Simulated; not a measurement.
**Geometry relaxation, with input and output: Si2NH5**

Si2NH5, computed with B3LYP/def2-SVP, RKS.

Figures and captions count atoms from 1; the log counts them from 0 in places.

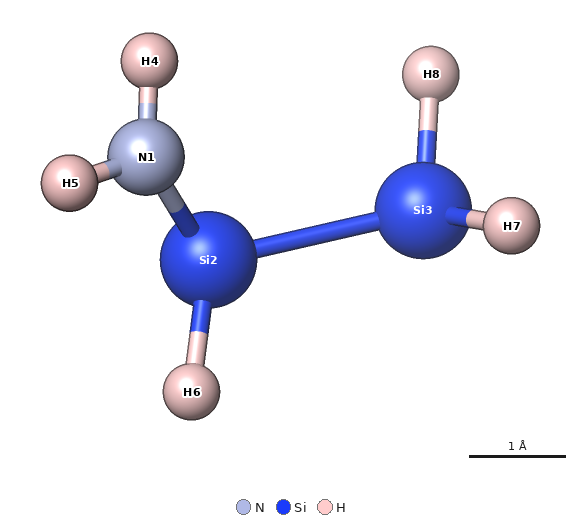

Figure 1. The starting structure (ball-and-stick view, seen at a tilt; atoms are numbered from 1 in the order of the input). Bond lengths as drawn: H–N 1.01 Å, H–Si 1.49 Å, N–Si 1.73 Å and Si–Si 2.34 Å.

### Input file
```yaml
basis:
  gaussian:
    orbitals: def2-SVP
crystal:
  periodic: [false, false, false]
  atoms:
    - {symbol: "N", position_ang: [-0.800100, 0.840300, -1.401300]}
    - {symbol: Si, position_ang: [-0.412600, 0.902100, 0.278900]}
    - {symbol: Si, position_ang: [0.627800, -1.077000, 0.962500]}
    - {symbol: H, position_ang: [-1.356700, 0.089900, -1.777700]}
    - {symbol: H, position_ang: [-0.920900, 1.689300, -1.930000]}
    - {symbol: H, position_ang: [0.461600, 2.102100, 0.448200]}
    - {symbol: H, position_ang: [1.938500, -1.353900, 0.307200]}
    - {symbol: H, position_ang: [-0.282400, -2.217000, 0.659800]}
hamiltonian:
  xc: {name: B3LYP}
magnetization:
  spin_polarized: false
relax: {}
```

Machine: 1 thread of Arm Neoverse V1, 24 GiB of memory available, shared host.

Launch command:
```bash
dft run molecule.yaml --threads 1 --pin off --max-ram 3480MiB --events-out events.jsonl --progress --plain --runs-dir runs
```

### What the program printed
```
The last accepted step is kept in runs//last_step.txt (removed where the run ends without a failure and the disk answers)
Functional definition: B3LYP
  name "B3LYP"
  parameter a0 = 0.2
  parameter ax = 0.72
  parameter ac = 0.81
  exchange = (1 - a0 - ax)*slater_x + ax*b88_x + a0*exact_x
  correlation = (1 - ac)*vwn_rpa_c + ac*lyp_c
782 factors; integrals over basis functions are off by at most 2.4e-4 eV
mean field evaluation 1: about -17311.3960 eV, gradient 5.5e1 eV
mean field evaluation 2: about -17289.3034 eV, gradient 1.0e2 eV
mean field evaluation 4: about -17315.9848 eV, gradient 2.3e1 eV
mean field evaluation 8: about -17318.9398 eV, gradient 8.1e-1 eV
mean field evaluation 16: about -17318.9473 eV, gradient 1.1e-4 eV
mean field -17318.94728022 eV, -636.4595733440 hartree, gradient 3.8e-5 eV, S^2 0.000000; 1 other end points of the search recorded, 0 dependent functions left out
the calculation of the forces begins
reference -17318.94753216 eV, -636.4595826028 hartree; 20, 20 occupied and 55, 55 virtual orbitals, 782 factors
relax step   1: F+E_penalty+E_count = -17318.94728022 eV  Δ(F+E_penalty+E_count) = +0.000e0 eV  max|allowed force component| = 1.861e0 eV/Å  Δτ_max = 0.0000 Å  (65 SCF iters, accepted)
these checks for a lower state are left out or cut short: starts, cluster_reference, orbital_swaps, neighbouring_geometries, increment
782 factors; integrals over basis functions are off by at most 2.6e-4 eV
mean field evaluation 32: about -17319.4581 eV, gradient 1.4e-4 eV
mean field -17319.45810817 eV, -636.4783459248 hartree, gradient 2.4e-5 eV, S^2 0.000000; 1 other end points of the search recorded, 0 dependent functions left out
[... from here on the field's lines of each further geometry are left out, up to the last ...]
relax step   2: F+E_penalty+E_count = -17319.45810817 eV  Δ(F+E_penalty+E_count) = -5.108e-1 eV  max|allowed force component| = 6.689e-1 eV/Å  Δτ_max = 0.1920 Å  (49 SCF iters, accepted)
relax step   3: F+E_penalty+E_count = -17319.80989188 eV  Δ(F+E_penalty+E_count) = -3.518e-1 eV  max|allowed force component| = 9.902e-1 eV/Å  Δτ_max = 0.1950 Å  (35 SCF iters, accepted)
relax step   4: F+E_penalty+E_count = -17320.02415151 eV  Δ(F+E_penalty+E_count) = -2.143e-1 eV  max|allowed force component| = 1.295e0 eV/Å  Δτ_max = 0.1946 Å  (30 SCF iters, accepted)
relax step   5: F+E_penalty+E_count = -17320.16185125 eV  Δ(F+E_penalty+E_count) = -1.377e-1 eV  max|allowed force component| = 8.786e-1 eV/Å  Δτ_max = 0.1405 Å  (30 SCF iters, accepted)
relax step   6: F+E_penalty+E_count = -17320.31737764 eV  Δ(F+E_penalty+E_count) = -1.555e-1 eV  max|allowed force component| = 6.356e-1 eV/Å  Δτ_max = 0.1999 Å  (29 SCF iters, accepted)
relax step   7: F+E_penalty+E_count = -17320.42516000 eV  Δ(F+E_penalty+E_count) = -1.078e-1 eV  max|allowed force component| = 6.752e-1 eV/Å  Δτ_max = 0.1953 Å  (28 SCF iters, accepted)
relax step   8: F+E_penalty+E_count = -17320.49899536 eV  Δ(F+E_penalty+E_count) = -7.384e-2 eV  max|allowed force component| = 7.925e-1 eV/Å  Δτ_max = 0.1738 Å  (26 SCF iters, accepted)
relax step   9: F+E_penalty+E_count = -17320.54094015 eV  Δ(F+E_penalty+E_count) = -4.194e-2 eV  max|allowed force component| = 7.042e-1 eV/Å  Δτ_max = 0.1679 Å  (28 SCF iters, accepted)
relax step  10: F+E_penalty+E_count = -17320.55598416 eV  Δ(F+E_penalty+E_count) = -1.504e-2 eV  max|allowed force component| = 4.244e-1 eV/Å  Δτ_max = 0.0452 Å  (24 SCF iters, accepted)
relax step  11: F+E_penalty+E_count = -17320.56153179 eV  Δ(F+E_penalty+E_count) = -5.548e-3 eV  max|allowed force component| = 1.069e-1 eV/Å  Δτ_max = 0.0342 Å  (24 SCF iters, accepted)
relax step  12: F+E_penalty+E_count = -17320.56202902 eV  Δ(F+E_penalty+E_count) = -4.972e-4 eV  max|allowed force component| = 4.360e-2 eV/Å  Δτ_max = 0.0298 Å  (24 SCF iters, accepted)
relax step  13: F+E_penalty+E_count = -17320.56133000 eV  Δ(F+E_penalty+E_count) = +6.990e-4 eV  max|allowed force component| = 5.981e-2 eV/Å  Δτ_max = 0.0428 Å  (24 SCF iters, rejected (line search))
relax step  14: F+E_penalty+E_count = -17320.56279823 eV  Δ(F+E_penalty+E_count) = -7.692e-4 eV  max|allowed force component| = 6.441e-2 eV/Å  Δτ_max = 0.0214 Å  (23 SCF iters, accepted)
relax step  15: F+E_penalty+E_count = -17320.56307136 eV  Δ(F+E_penalty+E_count) = -2.731e-4 eV  max|allowed force component| = 1.292e-2 eV/Å  Δτ_max = 0.0068 Å  (22 SCF iters, accepted)
relax step  16: F+E_penalty+E_count = -17320.56309966 eV  Δ(F+E_penalty+E_count) = -2.830e-5 eV  max|allowed force component| = 1.037e-2 eV/Å  Δτ_max = 0.0101 Å  (22 SCF iters, accepted)
the calculation of the forces begins
reference -17320.56336600 eV, -636.5189634009 hartree; 20, 20 occupied and 55, 55 virtual orbitals, 782 factors
relax step  17: F+E_penalty+E_count = -17320.56311861 eV  Δ(F+E_penalty+E_count) = -1.895e-5 eV  max|allowed force component| = 3.617e-3 eV/Å  Δτ_max = 0.0018 Å  (19 SCF iters, accepted)
```

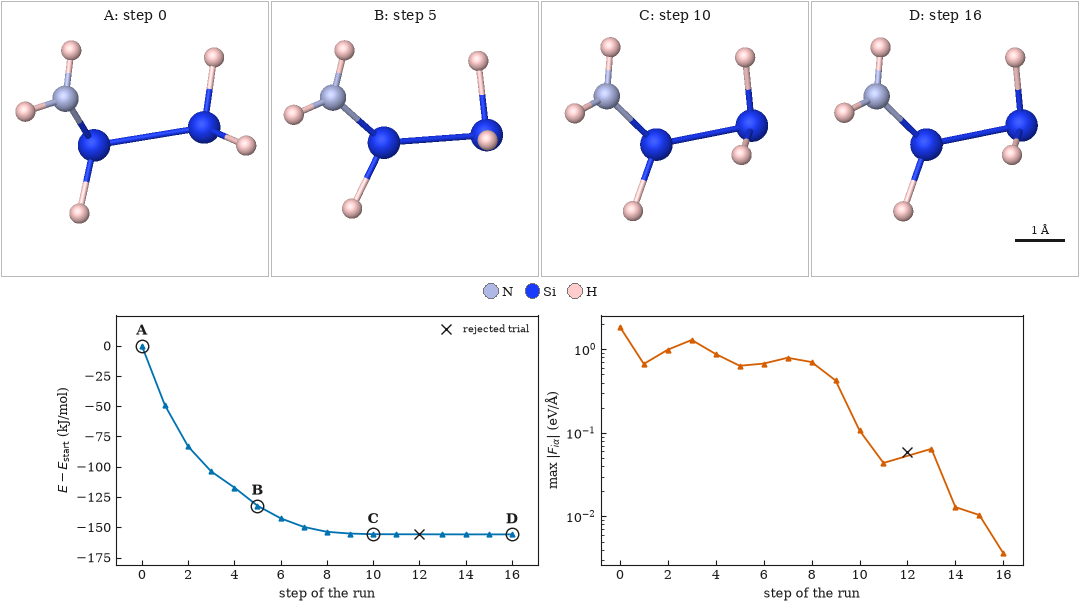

Figure 2. Frames of the relaxation (ball-and-stick view, seen at a tilt) above the curves, on which the letters mark them (the first geometry is step 0 here and step 1 in the log).

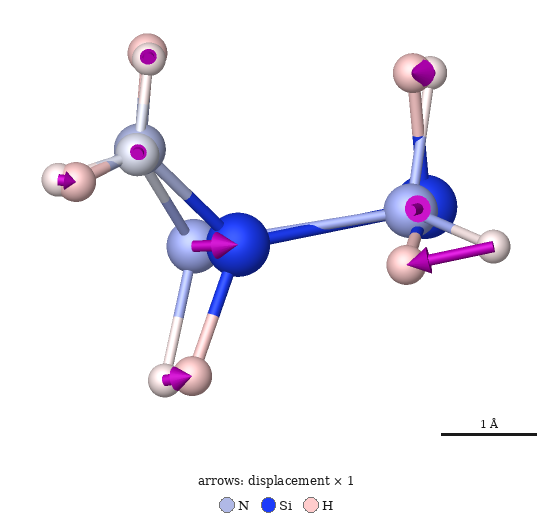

Figure 3. Start (faint) and end (solid) with the displacements as pink arrows, at true length (ball-and-stick view, seen at a tilt). The two geometries are laid on each other by the best rigid fit. The energy falls by 155.9 kJ/mol in 16 geometry steps. The largest force component goes from 1.9 to 0.0036 eV/Å. The line search rejected the trial step at point 12 (counted from 0) and went back. The atom that moves furthest after the best rigid fit is H7 (0.94 Å). Largest moves by element: H 0.94 Å, Si 0.52 Å, N 0.16 Å. Among the contacts that change: Si3–H7 1.491 → 1.655 Å, Si2–Si3 2.338 → 2.258 Å, Si3–H8 1.490 → 1.537 Å, N1–Si2 1.725 → 1.709 Å. Among the angles that change: Si2–Si3–H7 114.8° → 53.9°, Si2–Si3–H8 108.4° → 84.8°, N1–Si2–Si3 110.8° → 132.0°. (Atoms are counted from 1 in the order of the input.)

```
782 factors; integrals over basis functions are off by at most 8.3e-4 eV
mean field -17320.56311861 eV, -636.5189543097 hartree, gradient 5.5e-5 eV, S^2 0.000000; 1 other end points of the search recorded, 0 dependent functions left out
the calculation of the forces begins
reference -17320.56336600 eV, -636.5189634009 hartree; 20, 20 occupied and 55, 55 virtual orbitals, 782 factors
Total energy: -17320.56336600 eV, -636.5189634009 hartree
Atom 0 at    -0.890917     0.754819    -1.291739 Å, force     0.002502    -0.000178     0.000002 eV/Å
Atom 1 at    -0.028398     0.575774     0.172546 Å, force    -0.003151     0.001924    -0.003617 eV/Å
Atom 2 at     0.500495    -1.243670     1.401232 Å, force    -0.002308    -0.002462     0.001082 eV/Å
Atom 3 at    -1.473037     0.016767    -1.675607 Å, force    -0.001210     0.000050    -0.000166 eV/Å
Atom 4 at    -0.790103     1.547152    -1.919215 Å, force     0.000235    -0.001104     0.002949 eV/Å
Atom 5 at     0.670349     1.888669     0.336505 Å, force     0.000506     0.000011     0.000220 eV/Å
Atom 6 at     1.453410    -0.533449     0.250016 Å, force     0.001689     0.000282    -0.001923 eV/Å
Atom 7 at    -0.186599    -2.030262     0.273861 Å, force     0.001738     0.001476     0.001452 eV/Å
Dipole moment:    -0.319075     0.386936    -0.571088 e Å
```

### Trajectory as extended XYZ (Å, eV, eV/Å), 17 frames, from step=1 to step=17
```
8
Properties=species:S:1:pos:R:3:forces:R:3 step=1 energy=-17318.94728
N    -0.8001    0.8403   -1.4013    0.3772   0.4747   0.3735
Si   -0.4126    0.9021    0.2789   -0.7043  -0.0673  -0.3969
Si    0.6278   -1.0770    0.9625    0.6110  -0.3925   1.8605
H    -1.3567    0.0899   -1.7777   -0.2231  -0.3784  -0.0710
H    -0.9209    1.6893   -1.9300    0.2457   0.3849  -0.6442
H     0.4616    2.1021    0.4482   -0.1404   0.2763   0.1089
H     1.9385   -1.3539    0.3072   -0.0233  -0.1353  -1.1254
H    -0.2824   -2.2170    0.6598   -0.1429  -0.1624  -0.1053
8
Properties=species:S:1:pos:R:3:forces:R:3 step=2 energy=-17319.45811
N    -0.7929    0.8521   -1.4107   -0.0649   0.6358   0.4201
Si   -0.4422    0.8605    0.2805    0.3551  -0.4149  -0.5975
Si    0.6947   -1.1011    1.1348    0.6208  -0.2805   0.6574
H    -1.3607    0.1082   -1.8038    0.0180  -0.1326  -0.0706
H    -0.8337    1.7020   -1.9738    0.2034  -0.1199  -0.1937
H     0.3876    2.1038    0.4754   -0.3743   0.2172   0.0429
H     1.8603   -1.3554    0.1319   -0.6689   0.1913  -0.2818
H    -0.2579   -2.1943    0.7133   -0.0892  -0.0964   0.0231
8
Properties=species:S:1:pos:R:3:forces:R:3 step=3 energy=-17319.80989
N    -0.8092    0.8875   -1.4230   -0.2167   0.3806   0.6221
Si   -0.3511    0.7860    0.2443    0.9902  -0.3284  -0.9262
Si    0.7506   -1.1695    1.3087    0.4184  -0.1277  -0.4922
H    -1.3370    0.1208   -1.8445    0.2183   0.1172  -0.0606
H    -0.8022    1.7383   -1.9997   -0.0083  -0.3588   0.1858
H     0.3042    2.1473    0.4819   -0.4414  -0.2049  -0.0217
H     1.7390   -1.3193    0.0018   -0.9267   0.4057   0.6365
H    -0.2391   -2.2152    0.7781   -0.0337   0.1162   0.0562
8
Properties=species:S:1:pos:R:3:forces:R:3 step=4 energy=-17320.02415
N    -0.8476    0.9231   -1.4353    0.0949  -0.4641   0.9223
Si   -0.1961    0.6932    0.1720    0.4730   0.3007  -0.8155
Si    0.7801   -1.2284    1.4230    0.0564   0.2746  -1.2951
H    -1.2989    0.1257   -1.9006    0.2457   0.4313   0.0018
H    -0.8463    1.7873   -1.9894   -0.0704  -0.3453   0.2945
H     0.2753    2.1395    0.4750   -0.2151  -0.6236  -0.1271
H     1.6234   -1.2395   -0.0186   -0.5999   0.2644   0.9570
H    -0.2347   -2.2251    0.8214    0.0155   0.1621   0.0620
8
Properties=species:S:1:pos:R:3:forces:R:3 step=5 energy=-17320.16185
N    -0.8741    0.9196   -1.4171    0.2446  -0.7585   0.5097
Si   -0.1209    0.6740    0.1401    0.0860   0.0355  -0.6109
Si    0.7563   -1.2260    1.4105   -0.1023   0.4490  -0.8098
H    -1.1760    0.0827   -1.9535    0.0954   0.8786   0.3416
H    -0.9673    1.8109   -1.9230    0.0582  -0.5071   0.2483
H     0.3450    2.0985    0.4527   -0.1567  -0.3529  -0.0945
H     1.5537   -1.1663    0.0115   -0.1898   0.1244   0.4891
H    -0.2613   -2.2177    0.8265   -0.0354   0.1311  -0.0735
8
Properties=species:S:1:pos:R:3:forces:R:3 step=6 energy=-17320.31738
N    -0.8707    0.8520   -1.3779   -0.0404  -0.6052  -0.0658
Si   -0.0699    0.5888    0.1183    0.1875   0.3015   0.2095
Si    0.7320   -1.1947    1.3982   -0.5173   0.1325  -0.4172
H    -1.2351    0.0487   -1.9148    0.1124   0.6356   0.2641
H    -0.9201    1.7446   -1.8791    0.0141  -0.3549   0.1935
H     0.4019    1.9899    0.4617   -0.0012  -0.1432  -0.2415
H     1.5432   -0.9730    0.0446   -0.0206   0.0608   0.0957
H    -0.3262   -2.0804    0.6965    0.2655  -0.0271  -0.0384
8
Properties=species:S:1:pos:R:3:forces:R:3 step=7 energy=-17320.42516
N    -0.8517    0.7768   -1.3027   -0.3157  -0.0504  -0.6752
Si   -0.0134    0.6072    0.1570   -0.0213   0.1438   0.2560
Si    0.6308   -1.1764    1.3527   -0.3007  -0.6202   0.2657
H    -1.2553   -0.0251   -1.7993    0.0885   0.3680   0.2281
H    -0.8708    1.6392   -1.8513   -0.0264  -0.2461   0.1161
H     0.4894    1.9967    0.4257    0.1371  -0.0421  -0.1502
H     1.4770   -0.7897    0.0566    0.1126   0.1866  -0.0937
H    -0.3508   -2.0528    0.5089    0.3259   0.2603   0.0532
8
Properties=species:S:1:pos:R:3:forces:R:3 step=8 energy=-17320.49900
N    -0.8518    0.7395   -1.2800   -0.4975  -0.0578  -0.7925
Si   -0.0096    0.5818    0.1774    0.0632   0.3253   0.1280
Si    0.5680   -1.1968    1.3710   -0.2072  -0.7303   0.1985
H    -1.3517   -0.0362   -1.7318    0.2226   0.4090   0.2535
H    -0.8203    1.5844   -1.8542   -0.0382  -0.2558   0.1130
H     0.5773    1.9482    0.3746    0.1033  -0.0726  -0.0489
H     1.4583   -0.6321    0.1276    0.0257   0.1394  -0.0372
H    -0.3150   -2.0130    0.3631    0.3279   0.2428   0.1856
8
Properties=species:S:1:pos:R:3:forces:R:3 step=9 energy=-17320.54094
N    -0.8886    0.7381   -1.2712   -0.4157  -0.1661  -0.7042
Si   -0.0199    0.5677    0.1835    0.0606   0.2205   0.0909
Si    0.5067   -1.2406    1.4088   -0.1324  -0.2401  -0.2368
H    -1.4540   -0.0183   -1.6901    0.4007   0.5885   0.3227
H    -0.7805    1.5525   -1.8850   -0.0837  -0.3825   0.1951
H     0.6811    1.8912    0.3197   -0.0735  -0.1054   0.0396
H     1.4277   -0.4997    0.2262    0.0577  -0.0989   0.0152
H    -0.2173   -2.0150    0.2559    0.1862   0.1841   0.2775
8
Properties=species:S:1:pos:R:3:forces:R:3 step=10 energy=-17320.55598
N    -0.8867    0.7486   -1.2836   -0.2744  -0.1047  -0.4244
Si   -0.0260    0.5733    0.1784   -0.0171   0.0070   0.0751
Si    0.5158   -1.2397    1.4049   -0.0361  -0.0604  -0.0103
H    -1.4781    0.0090   -1.6807    0.3066   0.3690   0.1906
H    -0.7607    1.5446   -1.9124   -0.0821  -0.2349   0.1445
H     0.6492    1.8982    0.3440    0.0417  -0.0156  -0.0085
H     1.4316   -0.5439    0.2178    0.0807   0.0632   0.0007
H    -0.1900   -2.0142    0.2793   -0.0193  -0.0236   0.0322
8
Properties=species:S:1:pos:R:3:forces:R:3 step=11 energy=-17320.56153
N    -0.8907    0.7523   -1.2904   -0.0525   0.0135  -0.1013
Si   -0.0320    0.5751    0.1758   -0.0037  -0.0362   0.0019
Si    0.5129   -1.2465    1.3942    0.0185   0.0473   0.1069
H    -1.4743    0.0175   -1.6845    0.0729   0.0813   0.0508
H    -0.7755    1.5479   -1.9142   -0.0352  -0.0698   0.0350
H     0.6601    1.8897    0.3391    0.0198   0.0204   0.0045
H     1.4537   -0.5263    0.2369   -0.0230  -0.0286  -0.0156
H    -0.1990   -2.0339    0.2907    0.0033  -0.0280  -0.0822
8
Properties=species:S:1:pos:R:3:forces:R:3 step=12 energy=-17320.56203
N    -0.8902    0.7555   -1.2924    0.0339  -0.0086   0.0428
Si   -0.0249    0.5779    0.1718   -0.0146   0.0007  -0.0132
Si    0.4954   -1.2392    1.4034    0.0137  -0.0174  -0.0436
H    -1.4579    0.0049   -1.6728   -0.0252   0.0051  -0.0119
H    -0.8039    1.5470   -1.9231    0.0188  -0.0004   0.0075
H     0.6803    1.8844    0.3501   -0.0168   0.0275  -0.0278
H     1.4455   -0.5326    0.2393    0.0029   0.0059   0.0281
H    -0.1890   -2.0220    0.2713   -0.0126  -0.0128   0.0180
8
Properties=species:S:1:pos:R:3:forces:R:3 step=13 energy=-17320.56133 accepted=F
N    -0.8963    0.7591   -1.2933    0.0530  -0.0055   0.0491
Si   -0.0214    0.5731    0.1627   -0.0419   0.0013   0.0598
Si    0.4911   -1.2427    1.4036   -0.0060  -0.0012  -0.0549
H    -1.4902    0.0240   -1.6605   -0.0306  -0.0560  -0.0443
H    -0.7904    1.5389   -1.9343    0.0040   0.0384  -0.0016
H     0.6674    1.8876    0.3411    0.0351   0.0185  -0.0301
H     1.4711   -0.5440    0.2716   -0.0115   0.0224  -0.0020
H    -0.1760   -2.0202    0.2567   -0.0021  -0.0179   0.0240
8
Properties=species:S:1:pos:R:3:forces:R:3 step=14 energy=-17320.56280
N    -0.8868    0.7514   -1.2903    0.0070   0.0084   0.0198
Si   -0.0244    0.5791    0.1760   -0.0243   0.0190  -0.0644
Si    0.4933   -1.2456    1.3993    0.0326  -0.0052   0.0177
H    -1.4691    0.0112   -1.6697   -0.0006  -0.0010   0.0010
H    -0.7958    1.5450   -1.9178    0.0077  -0.0037   0.0058
H     0.6728    1.8952    0.3332   -0.0063  -0.0261   0.0119
H     1.4533   -0.5348    0.2518   -0.0018   0.0036   0.0115
H    -0.1881   -2.0257    0.2649   -0.0144   0.0050  -0.0033
8
Properties=species:S:1:pos:R:3:forces:R:3 step=15 energy=-17320.56307
N    -0.8899    0.7528   -1.2914    0.0010  -0.0030   0.0038
Si   -0.0268    0.5755    0.1732   -0.0084   0.0084  -0.0129
Si    0.4989   -1.2452    1.4008    0.0048   0.0074   0.0048
H    -1.4727    0.0143   -1.6739    0.0044   0.0057   0.0032
H    -0.7925    1.5460   -1.9184    0.0023  -0.0049   0.0060
H     0.6713    1.8889    0.3353    0.0007   0.0014   0.0010
H     1.4557   -0.5331    0.2531   -0.0039  -0.0040  -0.0003
H    -0.1888   -2.0234    0.2689   -0.0009  -0.0109  -0.0055
8
Properties=species:S:1:pos:R:3:forces:R:3 step=16 energy=-17320.56310
N    -0.8921    0.7558   -1.2911    0.0038  -0.0014  -0.0017
Si   -0.0296    0.5755    0.1730    0.0049   0.0104  -0.0099
Si    0.5008   -1.2436    1.4014    0.0055  -0.0007   0.0062
H    -1.4732    0.0177   -1.6761   -0.0050  -0.0033  -0.0018
H    -0.7884    1.5470   -1.9196   -0.0008  -0.0005   0.0051
H     0.6695    1.8885    0.3358   -0.0005  -0.0033   0.0037
H     1.4534   -0.5344    0.2492   -0.0027   0.0029   0.0031
H    -0.1853   -2.0308    0.2749   -0.0052  -0.0040  -0.0046
8
Properties=species:S:1:pos:R:3:forces:R:3 step=17 energy=-17320.56312
N    -0.8909    0.7548   -1.2917    0.0025  -0.0002   0.0000
Si   -0.0284    0.5758    0.1725   -0.0032   0.0019  -0.0036
Si    0.5005   -1.2437    1.4012   -0.0023  -0.0025   0.0011
H    -1.4730    0.0168   -1.6756   -0.0012   0.0001  -0.0002
H    -0.7901    1.5472   -1.9192    0.0002  -0.0011   0.0029
H     0.6703    1.8887    0.3365    0.0005   0.0000   0.0002
H     1.4534   -0.5334    0.2500    0.0017   0.0003  -0.0019
H    -0.1866   -2.0303    0.2739    0.0017   0.0015   0.0015
```

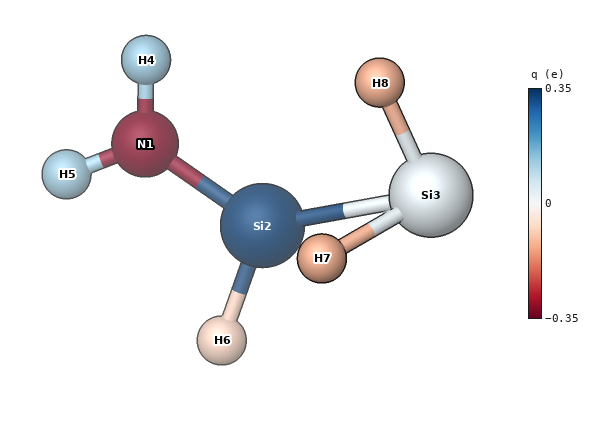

Figure 4. Mulliken charges, as the colour of each atom (ball-and-stick view, seen at a tilt; atoms are numbered from 1 in the order of the input). By element: N −0.32, Si +0.04 to +0.33 and H −0.12 to +0.14 e.

### Summary

- outcome: converged
- total energy: −636.518963 hartree
- basis functions: 75
- largest force: 0.005 eV/Å
- SCF solution under orbital rotations: stable
- dipole moment: 3.65 D
- wall time: 43 s
- peak memory: 0.16 GiB
